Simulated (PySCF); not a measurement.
**NMR shielding calculation, with input and output: C$_{5}$H$_{7}$Cl**

- system: C$_{5}$H$_{7}$Cl
- method: GIAO B97-D/STO-3G NMR shielding, non-relativistic, gas phase (PySCF 2.14.0)

The geometry comes from this level: GFN2-xTB. Figures and captions count atoms from 1; the log counts them from 0 in places.

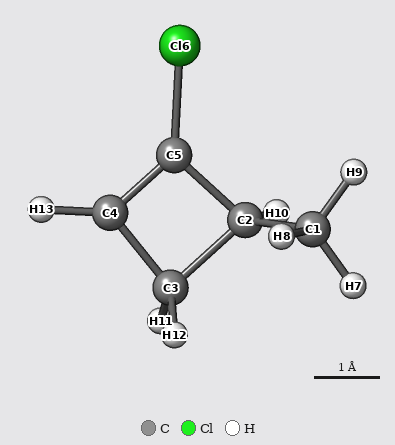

**Figure 1.** The input geometry (ball-and-stick view, seen at a tilt; atoms are numbered from 1 in the order of the input).

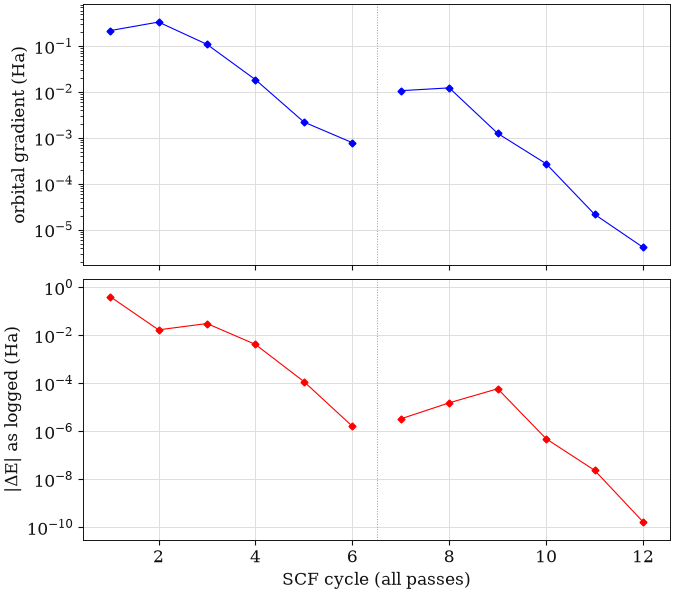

**Figure 2.** Convergence of the self-consistent field: orbital gradient and size of the energy change against the SCF cycle. The dotted line marks the change from a coarse to the final integration grid. The first 6 cycles use a coarse grid, the final grid takes over at cycle 7, and the field converges after 12 cycles in all.

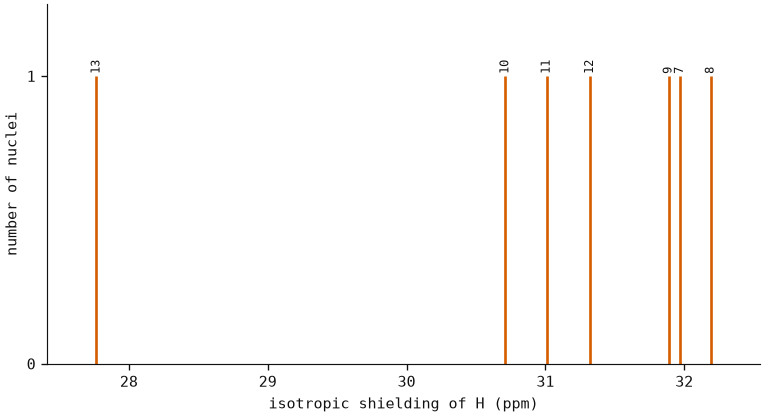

**Figure 3.** Isotropic shieldings of the hydrogen nuclei in this fixed geometry, labelled by atom number; shielding grows to the right, so chemical shift grows to the left. The least shielded is H13 (27.8 ppm), the most shielded H8 (32.2 ppm).

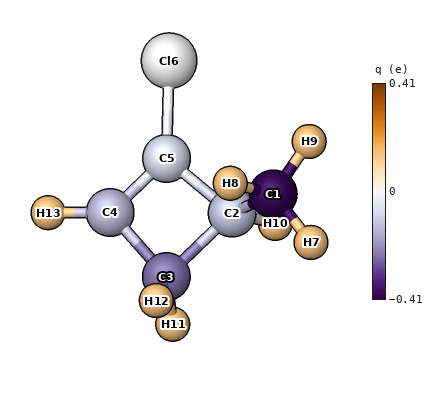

**Figure 4.** IAO charges, as the colour of each atom (ball-and-stick view, seen at a tilt; atoms are numbered from 1 in the order of the input). By element: C −0.39 to −0.07, Cl 0.00 and H +0.13 to +0.14 e.

The input and output of the run follow.

## Input
```
{"job": {"kind": "nmr", "xc": "B97-D", "basis": "STO-3G", "pop": true}, "charge": 0, "multiplicity": 1}
C      1.405677    -0.750316     0.252527
C      0.238904    -0.165464    -0.522924
C     -1.185235    -0.500482     0.007792
C     -1.345670     0.977401     0.260669
C     -0.129128     1.260098    -0.195458
Cl     0.775949     2.694615    -0.380985
H      1.465158    -1.824666     0.093550
H      1.286683    -0.558334     1.316162
H      2.337937    -0.298033    -0.077550
H      0.362109    -0.352470    -1.591233
H     -1.864781    -0.914993    -0.734345
H     -1.193067    -1.122759     0.899940
H     -2.158925     1.555889     0.654127
```

The first line tells a small driver script what to run in PySCF; the rest is the geometry in Å.

Command:
```bash
OMP_NUM_THREADS=1 python <driver script> task.json out
```

## Output
```
coarse grid: 11400 points
cycle   1  E = -647.5323649756  dE =  4.120e-01  |g| = 2.191e-01  |ddm| = 4.737e+00
cycle   2  E = -647.5154519528  dE =  1.691e-02  |g| = 3.366e-01  |ddm| = 7.885e-01
cycle   3  E = -647.5464764736  dE = -3.102e-02  |g| = 1.098e-01  |ddm| = 5.222e-01
cycle   4  E = -647.5506378986  dE = -4.161e-03  |g| = 1.867e-02  |ddm| = 1.822e-01
cycle   5  E = -647.5507560054  dE = -1.181e-04  |g| = 2.224e-03  |ddm| = 3.065e-02
cycle   6  E = -647.5507576195  dE = -1.614e-06  |g| = 7.883e-04  |ddm| = 4.465e-03
final grid: 105392 points
cycle   7  E = -647.4733526269  dE = -3.296e-06  |g| = 1.074e-02  |ddm| = 3.585e-02
cycle   8  E = -647.4733372812  dE =  1.535e-05  |g| = 1.236e-02  |ddm| = 4.047e-02
cycle   9  E = -647.4733965705  dE = -5.929e-05  |g| = 1.256e-03  |ddm| = 2.237e-02
cycle  10  E = -647.4733970568  dE = -4.863e-07  |g| = 2.741e-04  |ddm| = 1.901e-03
cycle  11  E = -647.4733970804  dE = -2.361e-08  |g| = 2.162e-05  |ddm| = 3.715e-04
cycle  12  E = -647.4733970806  dE = -1.675e-10  |g| = 4.125e-06  |ddm| = 4.238e-05
converged SCF energy = -647.4733970806

GIAO shielding tensors (ppm)
atom      isotropic    diamagn.    paramagn.     s11        s22        s33       span
  0 C      210.164     244.483     -34.319    201.425    204.981    224.087     22.662
  1 C      186.960     245.943     -58.983    172.994    184.783    203.104     30.110
  2 C      195.600     248.905     -53.305    185.550    193.827    207.422     21.872
  3 C      122.469     259.423    -136.954     55.107    127.638    184.663    129.556
  4 C      119.182     259.605    -140.423     62.562    132.947    162.037     99.475
  5 Cl     925.414    1127.125    -201.711    794.558    973.280   1008.404    213.847
  6 H       31.968      30.351       1.617     27.022     28.800     40.082     13.060
  7 H       32.190      31.628       0.562     27.850     30.258     38.462     10.613
  8 H       31.887      30.220       1.667     26.378     29.902     39.381     13.002
  9 H       30.711      31.626      -0.915     26.962     28.383     36.790      9.828
 10 H       31.009      31.064      -0.055     26.688     27.910     38.429     11.742
 11 H       31.321      32.041      -0.720     26.545     29.672     37.745     11.199
 12 H       27.766      31.212      -3.446     25.340     25.692     32.267      6.927
```

## Results in brief

| quantity | value |
| --- | --- |
| outcome | converged |
| total energy | −647.473397 hartree |
| HOMO | −4.28 eV |
| LUMO | 1.85 eV |
| dipole moment | 1.95 D |
| isotropic shielding, C | 119.2 to 210.2 ppm |
| isotropic shielding, Cl | 925.4 ppm |
| isotropic shielding, H | 27.8 to 32.2 ppm |
| hardware | 1 CPU thread, shared host |
| wall time | 4.5 s |
| peak memory | 0.57 GiB |

## Notes

Settings chosen away from the usual ones: B97-D/STO-3G.

Hardware used: one thread of Arm Neoverse V2. The machine was shared with other jobs.
